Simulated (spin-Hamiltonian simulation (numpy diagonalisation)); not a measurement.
# Powder EPR of a silicon-centred radical at 9.4 GHz

A spin Hamiltonian for a silicon-centred radical, solved numerically at 9.4 GHz and averaged over a powder, gives this EPR spectrum. It is a simulation with set parameters, not a fit to a sample.

Parameters: spin S = 1/2; g⊥ = 2.0067 and g∥ = 2.0015; A⊥(²⁹Si) = −399 MHz and A∥(²⁹Si) = −596 MHz for the 4.7 % of Si atoms that are ²⁹Si; line width 0.14 mT from peak to peak.

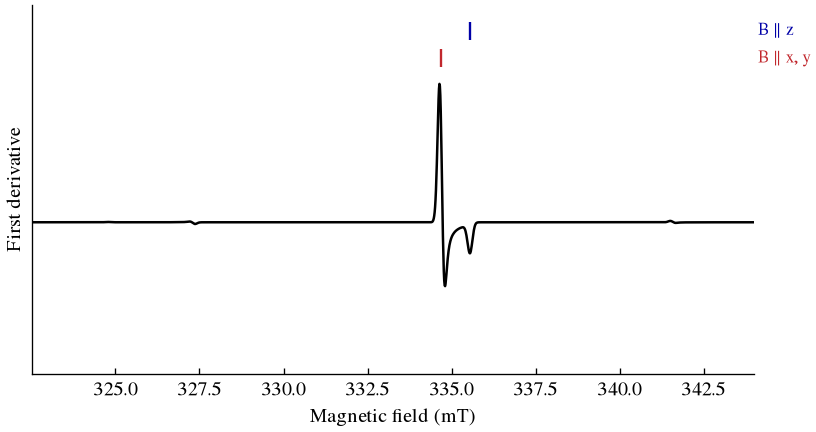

The marks above the curve show where single crystallites absorb with the field along the named axis, hyperfine splitting left out.

## Questions

1. Where does the main signal, that of atoms without a nuclear spin, begin and end, and which g values belong to these fields?

## Answers

1. Apart from the line width, near 334.7 and 335.6 mT. With g = hν/(μ_B B) = 71.448 × ν (GHz) / B (mT) these are g = 2.007 and 2.002.
